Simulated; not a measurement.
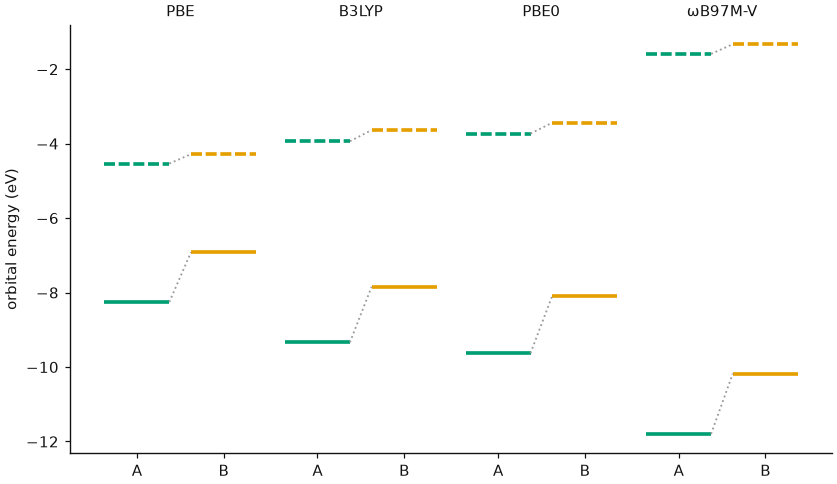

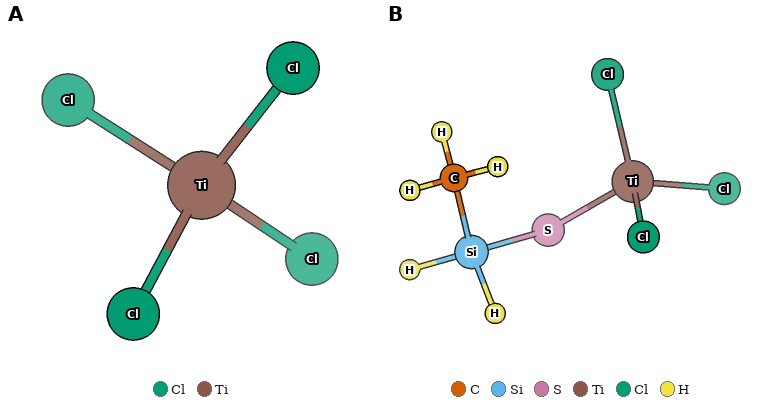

One change: A, TiCl₄ (SMILES [Cl][Ti]([Cl])([Cl])[Cl]), becomes B, CH₅Cl₃SSiTi (SMILES C[SiH2][S][Ti]([Cl])([Cl])[Cl]). Cl on Ti is replaced by CH₅SSi (bound through S). HOMO (solid) and LUMO (dashed) computed in def2-TZVPP at PBE0-D4/def2-TZVP geometries, both minima by their frequencies, gas phase.

### What does the change do to HOMO and LUMO?

PBE: the HOMO rises by 1.34 eV, the LUMO rises by 0.25 eV, and the separation goes from 3.72 to 2.63 eV. B3LYP: the HOMO rises by 1.49 eV, the LUMO rises by 0.30 eV, and the separation goes from 5.40 to 4.21 eV. PBE0: the HOMO rises by 1.54 eV, the LUMO rises by 0.29 eV, and the separation goes from 5.90 to 4.65 eV. ωB97M-V: the HOMO rises by 1.62 eV, the LUMO rises by 0.26 eV, and the separation goes from 10.21 to 8.85 eV.

### Do the functionals agree on the effect?

They agree on the direction for both levels; the HOMO shift lies between 1.34 and 1.62 eV and the LUMO shift between 0.25 and 0.30 eV, while the separations themselves differ by up to 6.5 eV between functionals.

Caveats: one conformer of each flexible molecule.
